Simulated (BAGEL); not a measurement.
**CH2NSi (SMILES N#C[SiH2]): UHF/STO-3G (density fitting with qzvpp-jkfit)**

What is the vertical doublet–quartet gap of CH2NSi at UHF/STO-3G (density fitting with qzvpp-jkfit)? 

The results are computed with BAGEL 1.2.2.

4 further runs of the same task are left out: 2 that didn't finish, 2 set aside as unsound or not needed.

### 1 The molecule

The species is CH2NSi (5 atoms), meant as a doublet with charge 0. SMILES: `N#C[SiH2]`. The shape is that of a PBE0-D4/def2-TZVP optimisation.

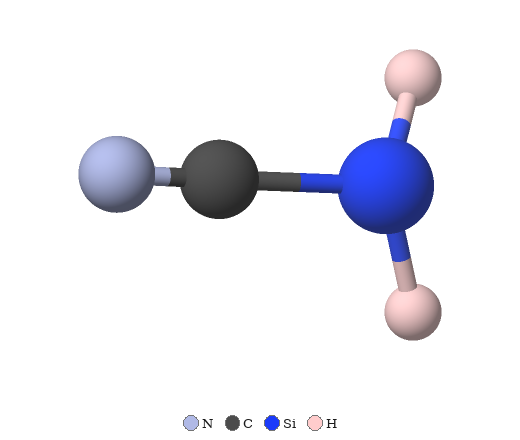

The structure, seen from a chosen angle (nitrogen light blue, carbon dark grey, silicon blue, hydrogen pink).

### 2 The energy at UHF/STO-3G (density fitting with qzvpp-jkfit)

Contents of calc.json:

```json
{ "bagel" : [

{
  "title" : "molecule",
  "basis" : "sto-3g",
  "df_basis" : "qzvpp-jkfit",
  "angstrom" : "true",
  "geometry" : [
    { "atom" : "N", "xyz" : [       1.041800,      -1.219200,       1.572300 ] },
    { "atom" : "C", "xyz" : [       0.565900,      -0.625200,       0.703900 ] },
    { "atom" : "Si", "xyz" : [      -0.092000,       0.267800,      -0.751900 ] },
    { "atom" : "H", "xyz" : [      -1.455400,      -0.223000,      -1.053700 ] },
    { "atom" : "H", "xyz" : [      -0.010400,       1.726000,      -0.511800 ] }
  ]
},

{
  "title" : "uhf",
  "charge" : 0,
  "nopen" : 1
},

{
  "title" : "print",
  "file" : "orbitals.molden",
  "orbitals" : "true"
}

]}
```

Command:

```sh
$ BAGEL_NUM_THREADS=1 BAGEL calc.json > calc.out
```

The program printed:

```text
* using 1 threads per process

  ===============================================================
  ===============================================================

  *** Geometry ***

  { "atom" : "N", "xyz" : [      1.968717,     -2.303954,      2.971216 ] },
  { "atom" : "C", "xyz" : [      1.069396,     -1.181457,      1.330178 ] },
  { "atom" : "Si", "xyz" : [     -0.173855,      0.506069,     -1.420885 ] },
  { "atom" : "H", "xyz" : [     -2.750307,     -0.421409,     -1.991204 ] },
  { "atom" : "H", "xyz" : [     -0.019653,      3.261667,     -0.967162 ] },

  Number of auxiliary basis functions:      316

  Since a DF basis is specified, we compute 2- and 3-index integrals:
    o Being stored without compression. Storage requirement is 0.001 GB

  Number of basis functions:       21
  Number of electrons      :       29

    * METHOD: MOLECULE                             0.06

  *** Open-shell HF ***

  === Nuclear Repulsion ===
    75.4582738500

      * DIIS with orbital gradients will be used.

  === UHF iteration (sto-3g) ===
      0       -377.72700849          0.06274579           0.01
      1       -377.77182087          0.05908519           0.01
      2       -377.78860650          0.05379364           0.01
      3       -377.85206690          0.00162773           0.01
      4       -377.85268565          0.00033456           0.01
      5       -377.85287057          0.00017546           0.01
      6       -377.85305527          0.00014076           0.01
      7       -377.85333650          0.00011799           0.01
      8       -377.85381429          0.00009263           0.01
      9       -377.85419016          0.00006891           0.01
     10       -377.85455463          0.00003691           0.01
     11       -377.85459847          0.00001859           0.01
     12       -377.85467126          0.00001539           0.01
     13       -377.85470584          0.00001323           0.01
     14       -377.85473916          0.00001243           0.01
     15       -377.85476136          0.00001130           0.01
     16       -377.85478181          0.00000961           0.01
     17       -377.85477965          0.00000892           0.01
     18       -377.85478142          0.00000844           0.01
     19       -377.85479863          0.00000457           0.01
     20       -377.85480022          0.00000151           0.01
     21       -377.85480077          0.00000097           0.01
     22       -377.85480086          0.00000062           0.01
     23       -377.85480088          0.00000030           0.01
     24       -377.85480089          0.00000007           0.01
     25       -377.85480089          0.00000004           0.01
     26       -377.85480089          0.00000002           0.01
     27       -377.85480089          0.00000001           0.01
     28       -377.85480089          0.00000001           0.01
    * SCF iteration converged.

    * S^2 (UHF) is 0.9019

    * Permanent dipole moment:
           (    0.386353,    -0.619451,     1.196709) a.u.

    * METHOD: UHF                                  0.26

    * METHOD: PRINT                                0.00

  ===============================================================
```

It took 0.44 s on 1 thread of Arm Neoverse V1, shared host.

### 3 The quartet, same level

Contents of input.json:

```json
{ "bagel": [

{
  "title": "molecule",
  "basis": "sto-3g",
  "df_basis": "qzvpp-jkfit",
  "angstrom": true,
  "geometry": [
    { "atom": "N", "xyz": [       1.041800,      -1.219200,       1.572300 ] },
    { "atom": "C", "xyz": [       0.565900,      -0.625200,       0.703900 ] },
    { "atom": "Si", "xyz": [      -0.092000,       0.267800,      -0.751900 ] },
    { "atom": "H", "xyz": [      -1.455400,      -0.223000,      -1.053700 ] },
    { "atom": "H", "xyz": [      -0.010400,       1.726000,      -0.511800 ] }
  ]
},

{ "title": "uhf", "nopen": 3 },

{ "title": "print", "file": "orbitals.molden", "orbitals": true }

]}
```

Command:

```sh
$ BAGEL_NUM_THREADS=1 BAGEL input.json > input.out
```

The program printed:

```text
* using 1 threads per process

  ===============================================================
  ===============================================================

  *** Geometry ***

  { "atom" : "N", "xyz" : [      1.968717,     -2.303954,      2.971216 ] },
  { "atom" : "C", "xyz" : [      1.069396,     -1.181457,      1.330178 ] },
  { "atom" : "Si", "xyz" : [     -0.173855,      0.506069,     -1.420885 ] },
  { "atom" : "H", "xyz" : [     -2.750307,     -0.421409,     -1.991204 ] },
  { "atom" : "H", "xyz" : [     -0.019653,      3.261667,     -0.967162 ] },

  Number of auxiliary basis functions:      316

  Since a DF basis is specified, we compute 2- and 3-index integrals:
    o Being stored without compression. Storage requirement is 0.001 GB

  Number of basis functions:       21
  Number of electrons      :       29

    * METHOD: MOLECULE                             0.06

  *** Open-shell HF ***

  === Nuclear Repulsion ===
    75.4582738500

      * DIIS with orbital gradients will be used.

  === UHF iteration (sto-3g) ===
      0       -377.39455423          0.05697024           0.01
      1       -377.57307463          0.02436436           0.01
      2       -377.61779944          0.00829845           0.01
      3       -377.62273908          0.00296653           0.01
      4       -377.62412617          0.00069149           0.01
      5       -377.62437878          0.00025272           0.01
      6       -377.62451218          0.00013915           0.01
      7       -377.62460374          0.00007282           0.01
      8       -377.62464712          0.00005629           0.01
      9       -377.62467721          0.00004533           0.01
     10       -377.62470785          0.00001880           0.01
     11       -377.62470974          0.00000480           0.01
     12       -377.62470975          0.00000206           0.01
     13       -377.62470976          0.00000131           0.01
     14       -377.62470976          0.00000093           0.01
     15       -377.62470976          0.00000063           0.01
     16       -377.62470976          0.00000060           0.01
     17       -377.62470976          0.00000057           0.01
     18       -377.62470976          0.00000050           0.01
     19       -377.62470976          0.00000045           0.01
     20       -377.62470976          0.00000043           0.01
     21       -377.62470976          0.00000039           0.01
     22       -377.62470976          0.00000031           0.01
     23       -377.62470976          0.00000019           0.01
     24       -377.62470976          0.00000015           0.01
     25       -377.62470976          0.00000012           0.01
     26       -377.62470976          0.00000009           0.01
     27       -377.62470976          0.00000006           0.01
     28       -377.62470976          0.00000004           0.01
     29       -377.62470976          0.00000003           0.01
     30       -377.62470976          0.00000003           0.01
     31       -377.62470976          0.00000003           0.01
     32       -377.62470976          0.00000002           0.01
     33       -377.62470976          0.00000002           0.01
     34       -377.62470976          0.00000002           0.01
     35       -377.62470976          0.00000001           0.01
     36       -377.62470976          0.00000001           0.01
     37       -377.62470976          0.00000001           0.01
    * SCF iteration converged.

    * S^2 (UHF) is 3.7812

    * Permanent dipole moment:
           (    0.324280,    -0.539348,     1.074786) a.u.

    * METHOD: UHF                                  0.31

    * METHOD: PRINT                                0.00

  ===============================================================
```

Run time: 0.5 s. Hardware: 1 thread of Arm Neoverse V1, shared host.

### 4 What came out

Level: UHF/STO-3G (density fitting with qzvpp-jkfit).

| quantity | value |
| --- | --- |
| doublet: total energy | -377.85480 Eh |
| doublet: dipole moment | 3.56 D |
| doublet: ⟨S²⟩ | 0.902 |
| quartet: total energy | -377.62471 Eh |
| quartet: dipole moment | 3.17 D |
| quartet: ⟨S²⟩ | 3.781 |
| vertical energy of the quartet above the doublet | 6.261 eV |

In words: At this shape the quartet lies 6.26 eV (604 kJ/mol) above the doublet. In a minimal basis such a difference can be off by several eV, whatever the method. ⟨S²⟩ (doublet) is 0.90 where a pure doublet has 0.75: the reference is spin-contaminated.
